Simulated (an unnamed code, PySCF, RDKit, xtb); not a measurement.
# Solving AlSiNHF2, step by step, part 3 of 3

Given the formula AlSiNHF2 (odd number of electrons) and nothing else, which arrangement of the atoms is the most stable in the gas at 298.15 K, and what are its properties?

xtb, the unnamed code and PySCF; isolated molecules. The steps go on from the part before.

**14. Density, orbitals and dipole (PBE0/def2-TZVPD)**

input.yaml reads:

```yaml
crystal:
  periodic: [false, false, false]
  atoms:
    - {symbol: Al, position_ang: [-1.840004, -0.563009, 1.027719]}
    - {symbol: F, position_ang: [-2.257983, 0.443637, 2.281182]}
    - {symbol: F, position_ang: [-0.661260, -1.691014, 1.339771]}
    - {symbol: "N", position_ang: [-2.953804, -0.762879, -0.408246]}
    - {symbol: Si, position_ang: [-2.129829, 0.310983, -1.445737]}
    - {symbol: H, position_ang: [-3.794055, -1.323948, -0.561312]}
basis:
  gaussian: {orbitals: def2-TZVPD}
magnetization: {spin_polarized: true, initial_magnetization: 1}
hamiltonian: {xc: {name: PBE0}}
output: {forces: true, orbitals: {seedname: orbitals}}
```

Run with:

```sh
$ dft run input.yaml --threads 2 --pin off --max-ram 4350MiB --events-out events.jsonl --progress --plain --runs-dir runs
```

The program printed, cut to the lines that bear on the results:

```text
Warning: RAYON_NUM_THREADS=2 ignored (pool sized by the plan → 2); use --threads N
Functional definition: PBE0
  name "PBE0"
[...]
1214 factors; their error is unknown
[...]
mean field -21408.88637144 eV, -786.7620626859 hartree, gradient 1.5e-5 eV, S^2 0.760183; 0 other end points of the search recorded, 0 dependent functions left out
[...]
reference -21408.88641469 eV, -786.7620642753 hartree; 27, 26 occupied and 185, 186 virtual orbitals, 1214 factors
[...]
Atom 1 at    -2.257983     0.443637     2.281182 Å, force     0.096976    -0.301613    -0.373045 eV/Å
Atom 2 at    -0.661260    -1.691014     1.339771 Å, force    -0.362424     0.312584    -0.102135 eV/Å
Atom 3 at    -2.953804    -0.762879    -0.408246 Å, force     0.068891     0.154970    -0.234706 eV/Å
Atom 4 at    -2.129829     0.310983    -1.445737 Å, force    -0.283593    -0.429243     0.492376 eV/Å
Atom 5 at    -3.794055    -1.323948    -0.561312 Å, force     0.318696     0.227233     0.025421 eV/Å
Dipole moment:    -0.435347    -0.049739    -0.625651 e Å
```

Wall time 11 s (2 threads of Arm Neoverse V1, shared host); peak memory 0.69 GiB.

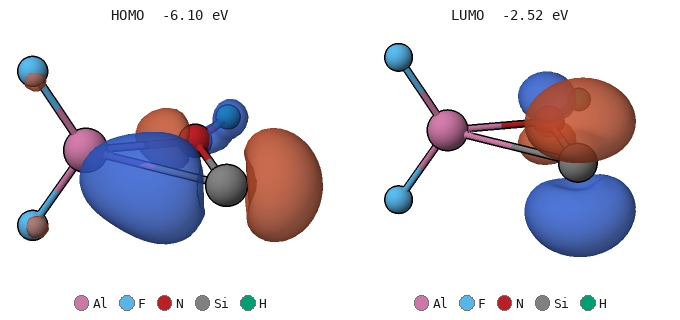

Frontier orbitals of this run (spin up), surfaces at ±0.2 Å^-3/2.

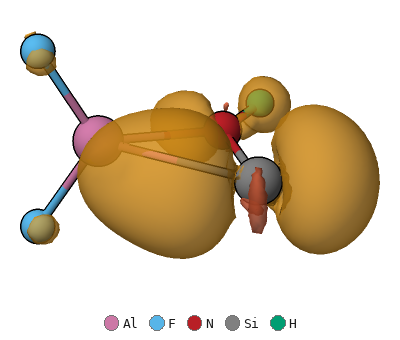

Spin density, surfaces at ±0.03 e/Å³.

**15. Frequencies after a tight-binding relaxation (GFN2-xTB)**

start.xyz reads:

```xyz
6
c558a
Al    -1.840004    -0.563009     1.027719
F     -2.257983     0.443637     2.281182
F     -0.661260    -1.691014     1.339771
N     -2.953804    -0.762879    -0.408246
Si    -2.129829     0.310983    -1.445737
H     -3.794055    -1.323948    -0.561312
```

Run with:

```sh
$ xtb start.xyz --gfn 2 --ohess tight --uhf 1
```

The program printed, cut to the lines that bear on the results:

```text
[...]
         ::                     SUMMARY                     ::
         :::::::::::::::::::::::::::::::::::::::::::::::::::::
         :: total energy             -15.851356551022 Eh    ::
         :: gradient norm              0.000109371948 Eh/a0 ::
         :: HOMO-LUMO gap              0.960219333211 eV    ::
         ::.................................................::
         :: SCC energy               -15.928029563642 Eh    ::
         :: -> isotropic ES            0.078310669272 Eh    ::
         :: -> anisotropic ES          0.000890710566 Eh    ::
         :: -> anisotropic XC         -0.003465371835 Eh    ::
         :: -> dispersion             -0.003390210866 Eh    ::
         :: repulsion energy           0.076673012620 Eh    ::
         :: add. restraining           0.000000000000 Eh    ::
         :: total charge               0.000000000000 e     ::
         :::::::::::::::::::::::::::::::::::::::::::::::::::::
[...]
          | TOTAL ENERGY              -15.851356551021 Eh   |
          | TOTAL ENTHALPY            -15.823996439112 Eh   |
          | TOTAL FREE ENERGY         -15.862805976699 Eh   |
          | GRADIENT NORM               0.000109298781 Eh/α |
[...]
```

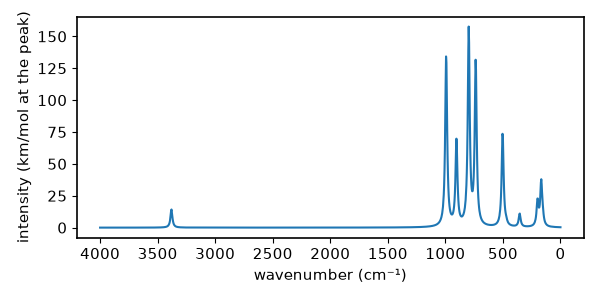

Harmonic infrared spectrum, unscaled, lines broadened by 10 cm⁻¹.

**16. Electronic excitations (TD-PBE0/def2-SVPD)**

input.py reads:

```python
from pyscf import gto, dft, tdscf

system = gto.M(
    atom='''
Al    -1.840004    -0.563009     1.027719
F     -2.257983     0.443637     2.281182
F     -0.661260    -1.691014     1.339771
N     -2.953804    -0.762879    -0.408246
Si    -2.129829     0.310983    -1.445737
H     -3.794055    -1.323948    -0.561312
''',
    spin=1,
    verbose=3,
    max_memory=3100,
    basis='def2-svpd',
)

calc0 = dft.UKS(system, xc='pbe0')
calc0 = calc0.density_fit(auxbasis='def2-universal-jkfit')
calc0.max_cycle = 100
calc0.grids.level = 2
calc0.kernel()
if not calc0.converged:
    calc0 = calc0.newton().run(calc0.mo_coeff, calc0.mo_occ)

e_tot = calc0.e_tot
print('E(%s) = %.9f' % ('PBE0', e_tot))

td = tdscf.TDA(calc0)
td.nstates = 5
td.kernel()
td.analyze()
roots = td.e * 27.211386
osc = td.oscillator_strength()
print('state   eV      nm      f')
for i, (w, f) in enumerate(zip(roots, osc), 1):
    print('%3d %9.4f %8.1f %9.5f' % (i, w, 1239.842 / w, f))
```

Run with:

```sh
$ OMP_NUM_THREADS=2 python input.py
```

The program printed:

```text
WARN: HOMO -0.159219830663792 >= LUMO -0.159219830663792

converged SCF energy = -786.279970741482  <S^2> = 0.75859112  2S+1 = 2.0085727
E(PBE0) = -786.279970741
Excitation energies (eV)
[1.71207864 3.46528686 3.90243245 4.1444658  4.4777401 ]

** Excitation energies and oscillator strengths **
state   eV      nm      f
  1    1.7121    724.2   0.00008
  2    3.4653    357.8   0.03480
  3    3.9024    317.7   0.00027
  4    4.1445    299.2   0.06663
  5    4.4777    276.9   0.00080
```

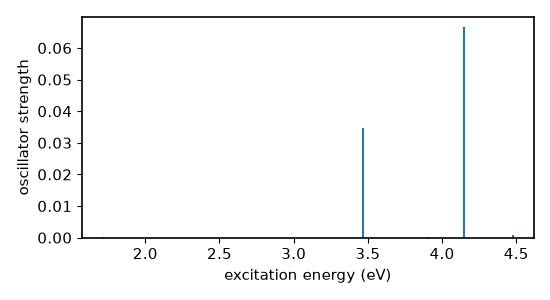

Vertical excitations as sticks.

The roots found:

| excited state | energy (eV) | strength |
| --- | --- | --- |
| 1 | 1.712 | 0.0001 |
| 2 | 3.465 | 0.0348 |
| 3 | 3.902 | 0.0003 |
| 4 | 4.144 | 0.0666 |
| 5 | 4.478 | 0.0008 |

**17. The cation at the same geometry (PBE0/def2-TZVPD)**

input.yaml reads:

```yaml
crystal:
  periodic: [false, false, false]
  atoms:
    - {symbol: Al, position_ang: [-1.840004, -0.563009, 1.027719]}
    - {symbol: F, position_ang: [-2.257983, 0.443637, 2.281182]}
    - {symbol: F, position_ang: [-0.661260, -1.691014, 1.339771]}
    - {symbol: N, position_ang: [-2.953804, -0.762879, -0.408246]}
    - {symbol: Si, position_ang: [-2.129829, 0.310983, -1.445737]}
    - {symbol: H, position_ang: [-3.794055, -1.323948, -0.561312]}
basis:
  gaussian:
    orbitals: def2-TZVPD
total_charge: 1
hamiltonian:
  xc: {name: PBE0}
```

Run with:

```sh
$ dft run input.yaml --threads 2 --pin off --max-ram 4350MiB --events-out events.jsonl --progress --plain --runs-dir runs
```

The program printed, cut to the lines that bear on the results:

```text
Warning: RAYON_NUM_THREADS=2 ignored (pool sized by the plan → 2); use --threads N
[... 2 set-up lines as earlier in the session ...]
[...]
1214 factors; their error is unknown
[...]
mean field -21400.61323117 eV, -786.4580303889 hartree, gradient 1.5e-5 eV, S^2 0.000000; 0 other end points of the search recorded, 0 dependent functions left out
reference -21400.61327070 eV, -786.4580318416 hartree; 26, 26 occupied and 186, 186 virtual orbitals, 1214 factors
Total energy: -21400.61327070 eV, -786.4580318416 hartree
```

Run time: 4.2 s. Hardware: 2 threads of Arm Neoverse V1, shared host.

Difference from the parent: 8.27 eV. Only this spin of the product was run; a higher spin can lie lower.

**18. The anion at the same geometry (PBE0/def2-TZVPD)**

Edit input.yaml of step 17 so:

```diff
@@ -6,3 +6,3 @@
     - {symbol: F, position_ang: [-0.661260, -1.691014, 1.339771]}
-    - {symbol: N, position_ang: [-2.953804, -0.762879, -0.408246]}
+    - {symbol: "N", position_ang: [-2.953804, -0.762879, -0.408246]}
     - {symbol: Si, position_ang: [-2.129829, 0.310983, -1.445737]}
@@ -12,4 +12,6 @@
     orbitals: def2-TZVPD
-total_charge: 1
+total_charge: -1
 hamiltonian:
-  xc: {name: PBE0}
+  xc: pbe0
+scf:
+  lower_state_search: "off"
```

Run with:

```sh
$ dft run input.yaml --threads 2 --pin off --max-ram 4350MiB --events-out events.jsonl --progress --plain --runs-dir runs
```

The program printed, cut to the lines that bear on the results:

```text
Warning: RAYON_NUM_THREADS=2 ignored (pool sized by the plan → 2); use --threads N
[... 2 set-up lines as earlier in the session ...]
[...]
1214 factors; their error is unknown
[...]
mean field -21410.06502125 eV, -786.8053772676 hartree, gradient 3.4e-6 eV, S^2 0.000000; 0 other end points of the search recorded, 0 dependent functions left out
reference -21410.06506540 eV, -786.8053788901 hartree; 27, 27 occupied and 185, 185 virtual orbitals, 1214 factors
Total energy: -21410.06506540 eV, -786.8053788901 hartree
Checks for a lower state left out: stability, starts, cluster_reference, orbital_swaps, neighbouring_geometries, increment
```

It took 2.7 s on 2 threads of Arm Neoverse V1, shared host.

Parent less the species with the added electron: 1.18 eV.

**19. The quartet at the same geometry (PBE0/def2-TZVPD)**

input.yaml reads:

```yaml
crystal:
  periodic: [false, false, false]
  atoms:
    - {symbol: Al, position_ang: [-1.840004, -0.563009, 1.027719]}
    - {symbol: F, position_ang: [-2.257983, 0.443637, 2.281182]}
    - {symbol: F, position_ang: [-0.661260, -1.691014, 1.339771]}
    - {symbol: N, position_ang: [-2.953804, -0.762879, -0.408246]}
    - {symbol: Si, position_ang: [-2.129829, 0.310983, -1.445737]}
    - {symbol: H, position_ang: [-3.794055, -1.323948, -0.561312]}
basis:
  gaussian: {orbitals: def2-TZVPD}
magnetization: {spin_polarized: true, initial_magnetization: 3}
hamiltonian: {xc: pbe0}
```

Run with:

```sh
$ dft run input.yaml --threads 2 --pin off --max-ram 4350MiB --events-out events.jsonl --progress --plain --runs-dir runs
```

The program printed, cut to the lines that bear on the results:

```text
Warning: RAYON_NUM_THREADS=2 ignored (pool sized by the plan → 2); use --threads N
[... 2 set-up lines as earlier in the session ...]
[...]
1214 factors; their error is unknown
[...]
mean field -21405.37237456 eV, -786.6329256827 hartree, gradient 3.3e-5 eV, S^2 3.753826; 2 other end points of the search recorded, 0 dependent functions left out
reference -21405.37241906 eV, -786.6329273180 hartree; 28, 25 occupied and 184, 187 virtual orbitals, 1214 factors
Total energy: -21405.37241906 eV, -786.6329273180 hartree
```

Run time: 13 s. Hardware: 2 threads of Arm Neoverse V1, shared host; peak memory 0.69 GiB.

It lies 3.51 eV above the doublet.

**20. Stability of the SCF solution (PBE0/def2-SVP)**

job.py reads:

```python
from pyscf import gto, dft

mol = gto.M(
    atom=[
    ('Al', (-1.840004, -0.563009, 1.027719)),
    ('F', (-2.257983, 0.443637, 2.281182)),
    ('F', (-0.661260, -1.691014, 1.339771)),
    ('N', (-2.953804, -0.762879, -0.408246)),
    ('Si', (-2.129829, 0.310983, -1.445737)),
    ('H', (-3.794055, -1.323948, -0.561312)),
],
    verbose=3,
    charge=0,
    basis='def2-svp',
    spin=1,
    max_memory=3100,
)

mf = dft.UKS(mol, xc='pbe0')
mf = mf.density_fit(auxbasis='def2-universal-jkfit')
mf.grids.level = 3
mf.max_cycle = 100
mf.kernel()
if not mf.converged:
    mf = mf.newton().run(mf.mo_coeff, mf.mo_occ)

e_tot = mf.e_tot
print('E = %.10f Eh' % e_tot)
mo_i, mo_e, stable_i, stable_e = mf.stability(internal=True, external=True, return_status=True)
print('stable: internal', stable_i, 'external', stable_e)
```

Run with:

```sh
$ OMP_NUM_THREADS=2 python job.py
```

The program printed:

```text
WARN: HOMO -0.159036088039926 >= LUMO -0.159036088039928

converged SCF energy = -786.250246797043  <S^2> = 0.75678294  2S+1 = 2.0067715
E = -786.2502467970 Eh
<class 'pyscf.df.df_jk.DFUKS'> wavefunction is stable in the internal stability analysis
<class 'pyscf.df.df_jk.DFUKS'> wavefunction is stable in the real -> complex stability analysis
<class 'pyscf.df.df_jk.DFUKS'> wavefunction has an UHF/UKS -> GHF/GKS instability
stable: internal True external False
```

The stability test raises a flag; for an open shell a flag towards a general spinor solution can be the free rotation of the spin.

**21. Outcome**

This closing draws on all 3 parts.

```
                                                        quantity                                                                                value
                                          lowest structure found                                               [F][Al-]1([F])[NH+]=[Si]1, doublet, Cs
                                                   next finalist                            [F][Al]([F])[N]=[SiH], doublet, 10.8 kcal/mol higher in G
                       share at equilibrium, among the finalists                                                                              100.0 %
                                                          funnel  71 starts, 28 minima at GFN2-xTB, 16 screening runs, 5 rescued, 3 relaxed, 3 ranked
harmonic wavenumbers, lowest and highest (B3LYP-D3(BJ)/def2-SVP)                                                                     86 and 3507 cm⁻¹
                             rotational constants, same geometry                                                        0.1711, 0.07053, 0.05766 cm⁻¹
                                 dipole moment (PBE0/def2-TZVPD)                                                                               3.67 D
            HOMO energy (highest over α and β) (PBE0/def2-TZVPD)                                                                             -6.10 eV
             LUMO energy (lowest over α and β) (PBE0/def2-TZVPD)                                                                             -2.91 eV
                           lowest excitation (TD-PBE0/def2-SVPD)                                                                  1.71 eV (f = 0.000)
                    strongest of the states computed, same level                                                                  4.14 eV (f = 0.067)
              vertical ionisation energy (to the singlet cation)                                                                              8.27 eV
                                      vertical electron affinity                                                                              1.18 eV
                                   vertical quartet less doublet                                                                             +3.51 eV
```

The lowest structure found is `[F][Al-]1([F])[NH+]=[Si]1`. The margin of 10.8 kcal/mol over the next finalist is beyond the usual error of the last level; it says nothing of structures that weren't ranked. B3LYP-D3(BJ)/def2-SVP, HF/def2-SVP and MP2/def2-SVP already put its bonding pattern lowest among the structures in one piece. 7 minima inside the window were never screened. The stability test raises a flag; for an open shell a flag towards a general spinor solution can be the free rotation of the spin. The search is not exhaustive (a finite list of starts, one conformer a finalist), so a lower isomer can't be ruled out. Patterns outside the rules of the enumeration were met only by chance.
